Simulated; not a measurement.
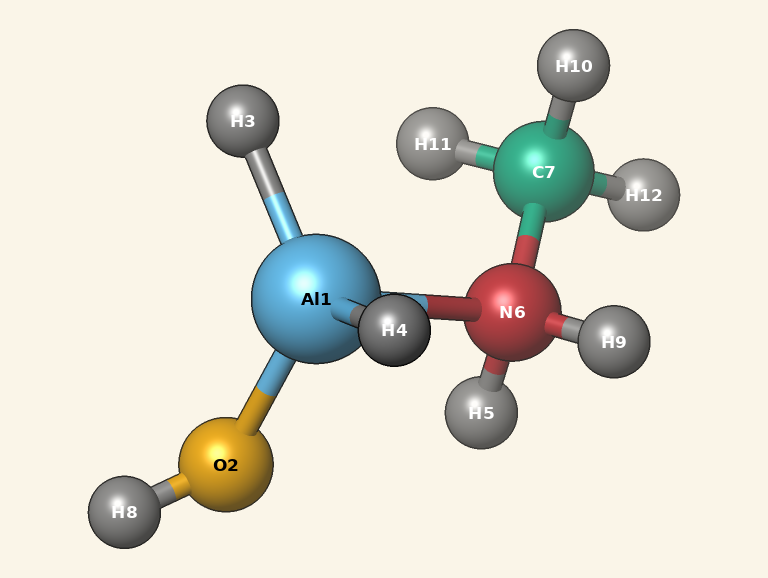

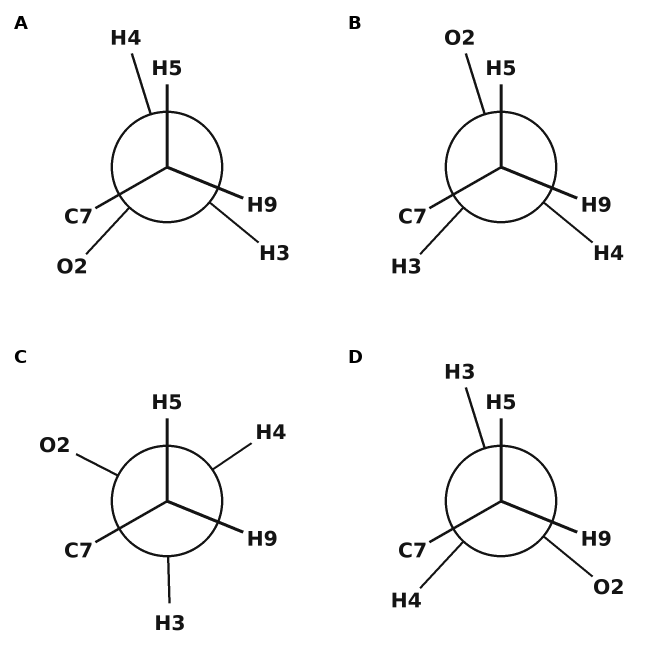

Distant atoms are faded towards the background colour. Bonds that would overlap in a projection are set slightly apart. The computed structure is the end point of a PBE0-D4/def2-TZVP optimisation.

### Which Newman projection shows the view along N6–Al1, with N6 in front?

B. The torsion angle C7–N6–Al1–O2 is 117°, anticlinal.

The PBE0-D4/def2-TZVP run behind this (12 atoms in its input) took 2.7 min (wall time) on 4 threads of Intel Xeon at 2.5 GHz. The host was shared, and the program was a development build.
